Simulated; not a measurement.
# NdSb2: a trial structure relaxed

The task: take a trial cell of NdSb2 to zero force and stress.

Program: an electronic-structure code. Level of theory: DFT PBE, scalar-relativistic, plane waves, PAW; 4f electrons in the core of a trivalent norm-conserving potential. These are calculated values, not measurements.

1 further run of the same task is left out (it didn't finish). Runs told in other sessions of the task aren't counted.

## 1. The starting structure

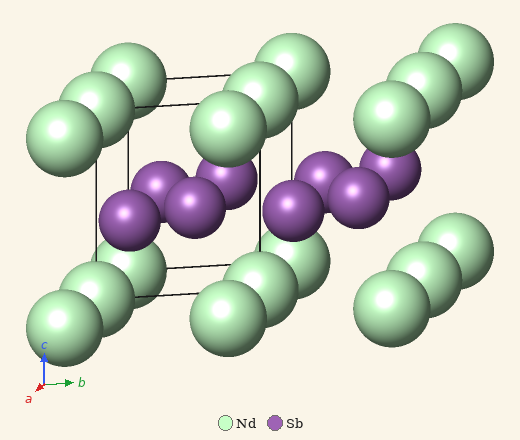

The starting structure, seen slightly off an axis (neodymium light green, antimony purple). 2×2×1 cells are drawn. Atoms on the faces are drawn again on the opposite ones.

Coordinates:

```cif
data_structure
_symmetry_space_group_name_H-M 'P6/mmm'
_symmetry_Int_Tables_number 191
_cell_length_a 4.2767
_cell_length_b 4.2767
_cell_length_c 4.7398
_cell_angle_alpha 90.000
_cell_angle_beta 90.000
_cell_angle_gamma 120.000
_cell_volume 75.08
loop_
_atom_site_label
_atom_site_type_symbol
_atom_site_symmetry_multiplicity
_atom_site_Wyckoff_symbol
_atom_site_fract_x
_atom_site_fract_y
_atom_site_fract_z
_atom_site_occupancy
Nd1 Nd 1 a 0.00000 0.00000 0.00000 1
Sb1 Sb 2 d 0.33333 0.66667 0.50000 1
```

Recipe of the guess: species swapped into a database cell of HfB2 (P6/mmm, No. 191), with Nd on the Hf sites and Sb on the B sites. Lengths come from tabulated atomic sizes and are only a guess.

## 2. The guess as it stands, on a coarse mesh

Input file input.yaml:

```yaml
crystal:
  lattice:
    - [4.27672071, 0.0, 0.0]
    - [-2.13836035, 3.70374878, 0.0]
    - [0.0, 0.0, 4.73980501]
  atoms:
    - { symbol: Nd, position: [0.0, 0.0, 0.0] }
    - { symbol: Sb, position: [0.33333333, 0.66666667, 0.5] }
    - { symbol: Sb, position: [0.66666667, 0.33333333, 0.5] }
basis:
  ecutwfc: 660
kpoints:
  mp_grid: { grid: [6, 6, 4] }
hamiltonian:
  xc: pbe
  pseudopotentials:
    kind: paw
    paw: { Nd: "pseudopotentials/pbe/nc/lanthanide_3plus/Nd.nc.paw" }
scf:
  occupations: { method: gaussian, width: 0.1 }
  lower_state_search: "off"
output:
  forces: true
  stress: true
  eigenvalues: true
```

Command:

```bash
dft run input.yaml --threads 1 --pin off --max-ram 2560MiB --backend cpu --events-out ev --progress --plain --runs-dir out
```

Output (excerpt; [...] marks lines left out):

```text
[...]
SCF converged after 7 iterations
Free energy (F): -14006.574022 eV
[...]
E sigma→0 (E₀):  -14006.571193 eV
Entropy (-TS):   -0.005658 eV (-1.886 meV/atom)
Fermi energy:    14.860729 eV
[...]
--- Forces (eV/Å), atoms counted from 1 ---
  atom   1  Nd     0.00000000     0.00000000     0.00000000
  atom   2  Sb     0.00000000     0.00000000     0.00000000
  atom   3  Sb    -0.00000000    -0.00000000    -0.00000000
[...]
--- Stress (GPa, compression-positive) ---
       49.868065      -0.000000      -0.000000
       -0.000000      49.868065       0.000000
       -0.000000       0.000000      -4.565901
  P = ⅓ Tr σ = 31.7234 GPa (317.234 kbar)
--- Band table (eV; the first three rows and the last of 21) ---
  k-point 0: bands = ["-24.2650", "-15.6528", "-15.6528", "-15.5012", "-15.3909", "-15.3909", "-15.2924", "-15.2924", "-15.0849", "-15.0849", "-14.9514", "-5.4472", "-5.2798", "-5.2798", "-0.1445", "9.9399", "9.9399", "9.9611", "10.7569", "12.4498", "14.9200", "14.9200", "15.8265", [...]
[...]
```

Run time: 4.8 s. Hardware: 1 thread of Arm Neoverse V1, shared host; peak memory 0.35 GiB.

From the probe: pressure 31.7 GPa, largest force 0.00 eV/Å, gap on this mesh none (metal). A cheap, loose relaxation comes first.

## 3. Coarse relaxation

input.yaml, as its differences from that of step 2:

```diff
@@ -25 +25,6 @@
   eigenvalues: true
+relax:
+  adjacent_minimum: "off"
+  f_tol: 0.04
+  max_steps: 70
+  cell: { stress_tol: 0.4 }
```

Command:

```bash
dft run input.yaml --threads 1 --pin off --max-ram 2560MiB --backend cpu --events-out ev --progress --plain --runs-dir out
```

Output:

```text
Warning: RAYON_NUM_THREADS=1 ignored (pool sized by the plan → 1); use --threads N
Nd: read from a norm-conserving record beside PAW files; such a site has no one-centre terms, and under a hybrid no exact exchange with its core (scaled_semilocal), whatever hamiltonian.pseudopotentials.frozen_core_exchange says
Engine: dft, aarch64-unknown-linux-gnu
Pseudopotentials: kind: paw
Pseudopotential: Nd, nc, valence charge 11, recommended cutoff 653.07327 eV (normal), <dir>
Pseudopotential: Sb, paw, valence charge 15, recommended cutoff 420 eV (normal), Sb.paw
Functional definition: PBE
  parameter kappa = 0.804
  parameter beta = 0.06672455060314922
  exchange = pbe_x(kappa = kappa, mu = beta*pi^2/3)
  correlation = pbe_c(beta = beta)
Crystal: 3 atoms, lattice volume = 75.078 Å³
Basis set: ecut = 660 eV, 2893 PW (Γ), exchange–correlation on 72×72×80 points (8 copies of the dense FFT grid, shifted against one another)
Bands: 25, of which v1, the nominal top of the filled ones, is band 21 counted from 1 (20 counted from 0)
Symmetry: 24 space group operations
Space group: P6/mmm (ITA 191), of the structure as read, at distance tolerance 4.2e-5 Å
k-points: 21 of 144
Non-local potential: Nd, projectors of the file, l = 0: 2, l = 1: 2, l = 2: 2, l = 3: 1
Non-local potential: Sb, projectors of the file, l = 0: 2, l = 1: 2, l = 2: 2, l = 3: 2
PAW form: soft (Blöchl's): semilocal exchange-correlation on the pseudo side does not see the compensation charge
PAW one-centre angular grid: Sb, 590 points (default); XC on 64 Gauss nodes
Initial density: superposition of atomic densities (chi_scale 0.1, normalization cell, long waves kept (reshape's long-wave potential 0.00 eV rms))
Initial wavefunctions: pseudopotential atomic-orbital guess
Functional: x = pbe(κ = 0.804, μ = 0.2195149727645171), c = pbe(β = 0.06672455060314922)
SCF iter   1: F=—  HF=-14007.746193 eV  |F-HF|=—  |Δ(HF+E_count)|=         —  Δρ=4.24e-2  dr2=4.61e0  ethr=3.10e-3  ⟨swp⟩=6.2  Hψ=2631  notcnv=0
preconditioner: auto → Kerker (q_TF=auto, 2.467 Å⁻¹)  [metal: Δε(μ)=0.024 eV  Ē_g=6.862 eV  σ=0.100 eV  W_gap=0.13  n_scr=20 (ndim 8)  ℏωp=15.5 eV  f_vac=0.000  D(μ)=2.03/eV (n_scr^D=20)]
SCF iter   2: F=—  HF=-14006.857530 eV  |F-HF|=—  |Δ(HF+E_count)|=   8.89e-1  Δρ=2.11e-2  dr2=1.15e0  ethr=3.10e-3  ⟨swp⟩=3.6  Hψ=1117  notcnv=0  defer=8
SCF iter   3: F=—  HF=-14006.576346 eV  |F-HF|=—  |Δ(HF+E_count)|=   2.81e-1  Δρ=3.65e-3  dr2=1.50e-2  ethr=2.80e-3  ⟨swp⟩=3.0  Hψ=741  notcnv=0  defer=8
SCF iter   4: F=—  HF=-14006.574068 eV  |F-HF|=—  |Δ(HF+E_count)|=   2.28e-3  Δρ=1.00e-3  dr2=5.75e-4  ethr=3.65e-5  ⟨swp⟩=2.3  Hψ=1062  notcnv=0  defer=6
SCF iter   5: F=—  HF=-14006.574027 eV  |F-HF|=—  |Δ(HF+E_count)|=   4.09e-5  Δρ=2.17e-4  dr2=4.90e-5  ethr=1.40e-6  ⟨swp⟩=2.0  Hψ=851  notcnv=0  defer=6
SCF iter   6: F=—  HF=-14006.574022 eV  |F-HF|=—  |Δ(HF+E_count)|=   4.33e-6  Δρ=6.07e-5  dr2=3.98e-6  ethr=1.19e-7  ⟨swp⟩=2.0  Hψ=701  notcnv=0  defer=6
SCF iter   7: F=-14006.574022 eV  HF=-14006.574022 eV  |F-HF|=2.19e-8  |Δ(HF+E_count)|=   4.72e-8  Δρ=1.01e-5  dr2=9.19e-8  ethr=2.44e-10  ⟨swp⟩=7.4  Hψ=3134  notcnv=0
SCF 1 converged in 7 iterations: F = -14006.574022 eV  dr2 = 9.19e-8
relax step   1: F+E_penalty+E_count = -14006.57402238 eV  Δ(F+E_penalty+E_count) = +0.000e0 eV  max|allowed force component| = 3.331e-16 eV/Å  Δτ_max = 0.0000 Å  P = +31.723 GPa  Ω = 75.078 Å³  (7 SCF iters, dr2 threshold 1.00e-7 eV, accepted)
Crystal: 3 atoms, lattice volume = 82.143 Å³
Basis set: ecut = 660 eV, 3175 PW (Γ), exchange–correlation on 72×72×80 points (8 copies of the dense FFT grid, shifted against one another)
Initial density: handed on by an earlier stage of this run
Initial wavefunctions: those handed on with the density
iter 1 solved again at ethr=2.16e-4 eV; its pass at ethr=3.10e-3 eV (dr2=8.87e-2 eV) is discarded
SCF iter   1: F=—  HF=-14008.418924 eV  |F-HF|=—  |Δ(HF+E_count)|=         —  Δρ=5.61e-3  dr2=8.96e-2  ethr=2.16e-4  ⟨swp⟩=1.0  Hψ=3400  notcnv=0
preconditioner: auto → Kerker (q_TF=auto, 2.430 Å⁻¹)  [metal: Δε(μ)=0.067 eV  Ē_g=7.269 eV  σ=0.100 eV  W_gap=0.34  n_scr=20 (ndim 8)  ℏωp=14.8 eV  f_vac=0.000  D(μ)=0.91/eV (n_scr^D=2)]
SCF iter   2: F=—  HF=-14008.404814 eV  |F-HF|=—  |Δ(HF+E_count)|=   1.41e-2  Δρ=3.47e-3  dr2=3.35e-2  ethr=2.16e-4  ⟨swp⟩=1.6  Hψ=546  notcnv=0
preconditioner: auto → Resta (q_TF=auto, 2.430 Å⁻¹)  ε∞=5.2  [insulator: Δε(μ)=0.101 eV  Ē_g=7.220 eV  σ=0.100 eV  W_gap=0.52  n_scr=20 (ndim 8)  ℏωp=14.8 eV  f_vac=0.000  D(μ)=0.91/eV (n_scr^D=2)  ε∞_Penn≈5.2]
SCF iter   3: F=—  HF=-14008.396960 eV  |F-HF|=—  |Δ(HF+E_count)|=   7.85e-3  Δρ=4.79e-4  dr2=2.66e-4  ethr=8.17e-5  ⟨swp⟩=2.1  Hψ=649  notcnv=0
SCF iter   4: F=—  HF=-14008.396965 eV  |F-HF|=—  |Δ(HF+E_count)|=   4.43e-6  Δρ=1.50e-4  dr2=3.13e-5  ethr=6.48e-7  ⟨swp⟩=2.5  Hψ=981  notcnv=0
SCF iter   5: F=—  HF=-14008.396961 eV  |F-HF|=—  |Δ(HF+E_count)|=   3.29e-6  Δρ=3.17e-5  dr2=1.71e-6  ethr=7.64e-8  ⟨swp⟩=2.0  Hψ=665  notcnv=0
SCF iter   6: F=-14008.396961 eV  HF=-14008.396961 eV  |F-HF|=1.97e-8  |Δ(HF+E_count)|=   1.68e-7  Δρ=7.52e-6  dr2=6.99e-8  ethr=7.32e-10  ⟨swp⟩=7.7  Hψ=2635  notcnv=0
SCF 2 converged in 6 iterations: F = -14008.396961 eV  dr2 = 6.99e-8
relax step   2: F+E_penalty+E_count = -14008.39696110 eV  Δ(F+E_penalty+E_count) = -1.823e0 eV  max|allowed force component| = 4.811e-16 eV/Å  Δτ_max = 0.0000 Å  P = +16.122 GPa  Ω = 82.143 Å³  energy of the carried Pulay correction = -1.130e-4 eV  (6 SCF iters, dr2 threshold 3.00e-7 eV, accepted)
Crystal: 3 atoms, lattice volume = 86.765 Å³
Basis set: ecut = 660 eV, 3367 PW (Γ), exchange–correlation on 72×72×80 points (8 copies of the dense FFT grid, shifted against one another)
iter 1 solved again at ethr=8.29e-5 eV; its pass at ethr=3.10e-3 eV (dr2=3.40e-2 eV) is discarded
SCF iter   1: F=—  HF=-14009.495421 eV  |F-HF|=—  |Δ(HF+E_count)|=         —  Δρ=3.96e-3  dr2=3.46e-2  ethr=8.29e-5  ⟨swp⟩=1.8  Hψ=3588  notcnv=0
preconditioner: auto → Kerker (q_TF=auto, 2.408 Å⁻¹)  [metal: Δε(μ)=0.080 eV  Ē_g=6.904 eV  σ=0.100 eV  W_gap=0.43  n_scr=20 (ndim 8)  ℏωp=14.4 eV  f_vac=0.000  D(μ)=1.79/eV (n_scr^D=8)]
SCF iter   2: F=—  HF=-14009.490417 eV  |F-HF|=—  |Δ(HF+E_count)|=   5.00e-3  Δρ=2.50e-3  dr2=1.37e-2  ethr=8.29e-5  ⟨swp⟩=1.5  Hψ=539  notcnv=0
SCF iter   3: F=—  HF=-14009.487264 eV  |F-HF|=—  |Δ(HF+E_count)|=   3.15e-3  Δρ=4.23e-4  dr2=3.76e-4  ethr=3.34e-5  ⟨swp⟩=2.0  Hψ=630  notcnv=0
SCF iter   4: F=—  HF=-14009.487211 eV  |F-HF|=—  |Δ(HF+E_count)|=   5.24e-5  Δρ=1.48e-4  dr2=4.91e-5  ethr=9.17e-7  ⟨swp⟩=2.0  Hψ=741  notcnv=0
SCF iter   5: F=—  HF=-14009.487202 eV  |F-HF|=—  |Δ(HF+E_count)|=   9.51e-6  Δρ=5.56e-5  dr2=4.63e-6  ethr=1.20e-7  ⟨swp⟩=2.4  Hψ=872  notcnv=0
SCF iter   6: F=—  HF=-14009.487202 eV  |F-HF|=—  |Δ(HF+E_count)|=   9.65e-8  Δρ=1.68e-5  dr2=3.30e-7  ethr=1.13e-8  ⟨swp⟩=2.0  Hψ=693  notcnv=0
SCF iter   7: F=-14009.487202 eV  HF=-14009.487202 eV  |F-HF|=2.10e-9  |Δ(HF+E_count)|=   4.27e-9  Δρ=3.63e-6  dr2=1.55e-8  ethr=7.32e-10  ⟨swp⟩=6.0  Hψ=2332  notcnv=0
SCF 3 converged in 7 iterations: F = -14009.487202 eV  dr2 = 1.55e-8
relax step   3: F+E_penalty+E_count = -14009.48720183 eV  Δ(F+E_penalty+E_count) = -1.090e0 eV  max|allowed force component| = 6.661e-16 eV/Å  Δτ_max = 0.0000 Å  P = +7.481 GPa  Ω = 86.765 Å³  energy of the carried Pulay correction = -1.816e-4 eV  (7 SCF iters, dr2 threshold 3.00e-7 eV, accepted)
[... from here on, the SCF cycles and remarks between the steps are left out ...]
relax step   4: F+E_penalty+E_count = -14010.04954810 eV  Δ(F+E_penalty+E_count) = -5.623e-1 eV  max|allowed force component| = 7.525e-16 eV/Å  Δτ_max = 0.0000 Å  P = +3.172 GPa  Ω = 88.881 Å³  energy of the carried Pulay correction = -2.117e-4 eV  (6 SCF iters, dr2 threshold 3.00e-7 eV, accepted)
relax step   5: F+E_penalty+E_count = -14010.27306434 eV  Δ(F+E_penalty+E_count) = -2.235e-1 eV  max|allowed force component| = 4.379e-16 eV/Å  Δτ_max = 0.0000 Å  P = +1.460 GPa  Ω = 88.914 Å³  energy of the carried Pulay correction = -2.121e-4 eV  (6 SCF iters, dr2 threshold 3.00e-7 eV, accepted)
relax step   6: F+E_penalty+E_count = -14010.31539141 eV  Δ(F+E_penalty+E_count) = -4.233e-2 eV  max|allowed force component| = 4.318e-16 eV/Å  Δτ_max = 0.0000 Å  P = +0.394 GPa  Ω = 89.539 Å³  energy of the carried Pulay correction = -2.208e-4 eV  (5 SCF iters, dr2 threshold 3.00e-7 eV, accepted)
relax step   7: F+E_penalty+E_count = -14010.28037611 eV  Δ(F+E_penalty+E_count) = +3.502e-2 eV  max|allowed force component| = 3.639e-16 eV/Å  Δτ_max = 0.0000 Å  P = -0.158 GPa  Ω = 88.546 Å³  energy of the carried Pulay correction = -2.069e-4 eV  (6 SCF iters, dr2 threshold 3.00e-7 eV, rejected (line search))
relax step   8: F+E_penalty+E_count = -14010.33261174 eV  Δ(F+E_penalty+E_count) = -1.722e-2 eV  max|allowed force component| = 2.197e-16 eV/Å  Δτ_max = 0.0000 Å  P = +0.008 GPa  Ω = 89.359 Å³  energy of the carried Pulay correction = -2.183e-4 eV  (7 SCF iters, accepted)
relax step   9: F+E_penalty+E_count = -14010.35495375 eV  Δ(F+E_penalty+E_count) = -2.234e-2 eV  max|allowed force component| = 2.197e-16 eV/Å  Δτ_max = 0.0000 Å  P = +0.368 GPa  Ω = 89.359 Å³  stress off target by 4.91e-1 GPa  SCF on the basis re-selected at this cell (its energy is not comparable with the rows above)  (5 SCF iters)
relax step  10: F+E_penalty+E_count = -14010.35553268 eV  Δ(F+E_penalty+E_count) = -5.789e-4 eV  max|allowed force component| = 4.071e-16 eV/Å  Δτ_max = 0.0000 Å  P = +0.195 GPa  Ω = 89.570 Å³  energy of the carried Pulay correction = -3.236e-6 eV  (3 SCF iters, dr2 threshold 3.00e-7 eV, accepted)
iter 1 solved again at ethr=2.75e-7 eV; its pass at ethr=3.10e-3 eV (dr2=1.13e-4 eV) is discarded
SCF iter   1: F=—  HF=-14010.355550 eV  |F-HF|=—  |Δ(HF+E_count)|=         —  Δρ=1.63e-5  dr2=2.05e-7  ethr=2.75e-7  ⟨swp⟩=3.3  Hψ=3944  notcnv=0
preconditioner: auto → Resta (q_TF=auto, 2.395 Å⁻¹)  ε∞=5.8  [insulator: Δε(μ)=0.113 eV  Ē_g=6.443 eV  σ=0.100 eV  W_gap=0.52  n_scr=20 (ndim 8)  ℏωp=14.1 eV  f_vac=0.000  D(μ)=4.04/eV (n_scr^D=32)  ε∞_Penn≈5.8]
SCF iter   2: F=—  HF=-14010.355536 eV  |F-HF|=—  |Δ(HF+E_count)|=   1.40e-5  Δρ=1.01e-5  dr2=7.90e-8  ethr=5.00e-10  ⟨swp⟩=3.0  Hψ=1218  notcnv=0
SCF iter   3: F=—  HF=-14010.355536 eV  |F-HF|=—  |Δ(HF+E_count)|=   2.66e-8  Δρ=2.35e-6  dr2=3.61e-9  ethr=1.93e-10  ⟨swp⟩=2.8  Hψ=953  notcnv=0
SCF iter   4: F=-14010.355536 eV  HF=-14010.355536 eV  |F-HF|=2.31e-10  |Δ(HF+E_count)|=   1.16e-9  Δρ=9.59e-7  dr2=7.78e-10  ethr=4.68e-12  ⟨swp⟩=5.8  Hψ=2146  notcnv=0
SCF 11 converged in 4 iterations: F = -14010.355536 eV  dr2 = 7.78e-10
relax step  11: F+E_penalty+E_count = -14010.35553608 eV  Δ(F+E_penalty+E_count) = -3.402e-6 eV  max|allowed force component| = 3.084e-16 eV/Å  Δτ_max = 0.0000 Å  P = +0.196 GPa  Ω = 89.570 Å³  stress off target by 2.01e-1 GPa  SCF on the basis re-selected at this cell (its energy is not comparable with the rows above)  (4 SCF iters)
basis re-selected at this cell: Δ(F+E_penalty+E_count) = -3.402e-6 eV, ΔP = +0.000 GPa vs the last step (what re-selecting the basis moved, of the pressure what is left beyond the Pulay correction that the steps carried, after the strain that the cell walked since its last selection, with what the two solves' SCF thresholds leave and, on support functions, any second-order correction that the steps lacked; it is no measure of the basis error at this ecutwfc). This SCF's stress stands 2.01e-1 GPa from its target on what of the cell is left free (relax.cell.stress_tol is 4.00e-1 GPa) and its largest allowed force component is 3.08e-16 eV/Å (relax.f_tol is 4.00e-2 eV/Å): within both
SCF converged after 4 iterations
Free energy (F): -14010.355536 eV
Harris-Foulkes:  -14010.355536 eV  (|F-HF|=2.31e-10)
Internal energy: -14010.335334 eV  (E = F + TS)
E sigma→0 (E₀):  -14010.345435 eV
Entropy (-TS):   -0.020202 eV (-6.734 meV/atom)
Fermi energy:    11.471962 eV
--- Per-component energies (eV) ---
  E_band       = -370.936704
  E_kinetic    = 653.792490
  E_local      = -3599.721348  (includes V_loc(G=0)·N_el)
  E_nonlocal   = 776.788762
  E_hartree    = 1580.263434
  E_xc         = -531.749348
  E_vxc        = -372.913579  (∫ρ·V_xc dr)
  E_paw        = -9151.067415  (= ΣΔE_a)
  E_vpaw       = -989.411337  (= ΣTr[D̂ρ^β])
  E_aug_tail   = -0.000000  (compensation charges beyond the density's cutoff)
  E_ewald      = -3738.641908
  E_smearing   = -0.020202  (= −TS)
  E_closure    = -0.000000  (closes the sum)
  Σ components = -14010.355536   (vs F -14010.355536, Δ=0.00e0)
--- Forces (eV/Å), atoms counted from 1 ---
  atom   1  Nd     0.00000000    -0.00000000     0.00000000
  atom   2  Sb    -0.00000000     0.00000000     0.00000000
  atom   3  Sb     0.00000000    -0.00000000     0.00000000
  max |Σ_I F_I| component: 7.40e-17 eV/Å
--- Stress (GPa, compression-positive) ---
        0.201404      -0.000000       0.000000
       -0.000000       0.201404      -0.000000
        0.000000      -0.000000       0.183983
  P = ⅓ Tr σ = 0.1956 GPa (1.956 kbar)
--- Band table (eV; the first three rows and the last of 21) ---
  k-point 0: bands = ["-27.4696", "-17.7069", "-17.7069", "-17.6412", "-17.6269", "-17.6269", "-17.6268", "-17.6268", "-17.5737", "-17.5737", "-17.5368", "-8.5334", "-8.5334", "-8.3607", "-0.4267", "4.7211", "7.2662", "7.2662", "10.4783", "10.5023", "11.2843", "11.2843", "13.5151", "13.5151", "13.7597"]
  k-point 1: bands = ["-27.4604", "-17.7067", "-17.7067", "-17.6347", "-17.6290", "-17.6290", "-17.6265", "-17.6265", "-17.5755", "-17.5755", "-17.5300", "-8.5326", "-8.5139", "-8.5139", "-0.0139", "5.0635", "7.7206", "7.7206", "7.7288", "10.2168", "10.2168", "12.2493", "12.4050", "13.1158", "13.1158"]
  k-point 2: bands = ["-27.4511", "-17.7066", "-17.7066", "-17.6313", "-17.6313", "-17.6283", "-17.6261", "-17.6261", "-17.5772", "-17.5772", "-17.5231", "-8.6964", "-8.4943", "-8.4943", "0.5008", "5.5073", "6.1340", "8.3968", "8.3968", "9.5689", "9.5689", "10.8851", "11.6709", "11.6709", "15.6217"]
  k-point 20: bands = ["-27.4505", "-17.7664", "-17.6930", "-17.6930", "-17.6371", "-17.6046", "-17.6046", "-17.5703", "-17.5642", "-17.5482", "-17.5482", "-8.6721", "-8.5158", "-8.5158", "1.9078", "1.9078", "7.1089", "8.0460", "8.0460", "10.7473", "10.7473", "12.0013", "13.8718", "13.8718", "15.2435"]
--- Relaxed structure (9 steps of the walk, 8 accepted, 2 SCFs on fresh bases) ---
  F+E_penalty+E_count = -14010.35553608 eV   max|allowed force component| = 3.084e-16 eV/Å   (the final SCF, on the basis selected at the relaxed cell)
  cell:  # Å, volume = 89.5699 Å³
    - [5.146139853660188, -3.4736022782775894e-9, -1.4558196326664725e-27]
    - [-2.5730699238218664, 4.456687846434058, 1.8678452276803883e-18]
    - [4.399857178748966e-33, 2.3903408926432376e-18, 3.905426622362248]
  atoms:
    - { symbol: Nd, position: [6.5935917103982e-35, 1.9066474397349977e-34, 4.514789439471609e-36] }
    - { symbol: Sb, position: [0.3333333333333332, 0.6666666666666665, 0.49999999999999994] }
    - { symbol: Sb, position: [0.6666666666666665, 0.33333333333333326, 0.49999999999999994] }
```

It took 53 s on 1 thread of Arm Neoverse V1, shared host; peak memory 0.4 GiB.

Step by step:

```
step  energy from step 1 (eV/cell)  largest force component (eV/Å)  pressure (GPa)  volume (Å³)
   1                        0.0000                          0.0000           31.72        75.08
   2                       -1.8229                          0.0000           16.12        82.14
   3                       -2.9132                          0.0000            7.48        86.76
   4                       -3.4755                          0.0000            3.17        88.88
   5                       -3.6990                          0.0000            1.46        88.91
   6                       -3.7414                          0.0000            0.39        89.54
   7                       -3.7064                          0.0000           -0.16        88.55
   8                       -3.7586                          0.0000            0.01        89.36
   9                       -3.7809                          0.0000            0.37        89.36
  10                       -3.7815                          0.0000            0.20        89.57
  11                       -3.7815                          0.0000            0.20        89.57
```

Step 1 is the start. Steps 9, 11 each repeat the geometry before them on a plane-wave basis chosen anew, so the energy can jump there without any move. Step 7 was tried and not accepted.

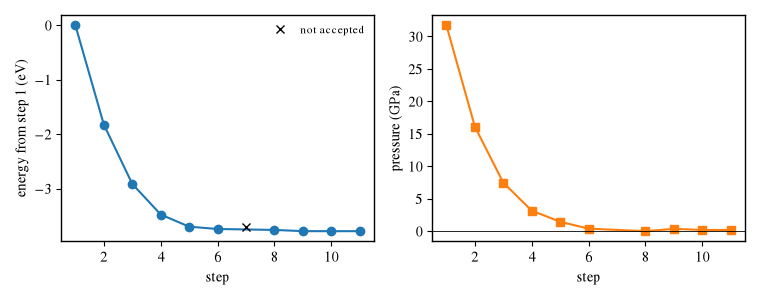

Energy and pressure along the relaxation.

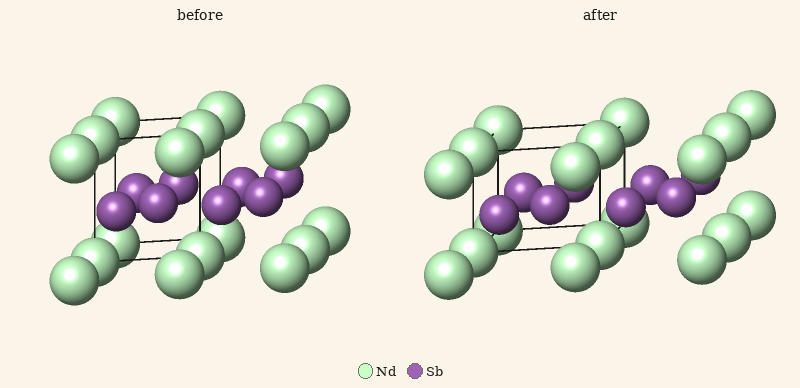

Before and after, at one scale.

|  | before | after | change |
| --- | --- | --- | --- |
| a (Å) | 4.277 | 5.146 | +20.3 % |
| b (Å) | 4.277 | 5.146 | +20.3 % |
| c (Å) | 4.740 | 3.905 | -17.6 % |
| volume (Å³/atom) | 25.03 | 29.86 | +19.3 % |
| shortest distance (Å) | 2.469 | 2.971 | +20.3 % |
| space group (0.01 Å) | P6/mmm | P6/mmm | same |

Forces and stress were held to the start's 24 operations: a distortion of lower symmetry was not tested.

[end of part 1 of 2]
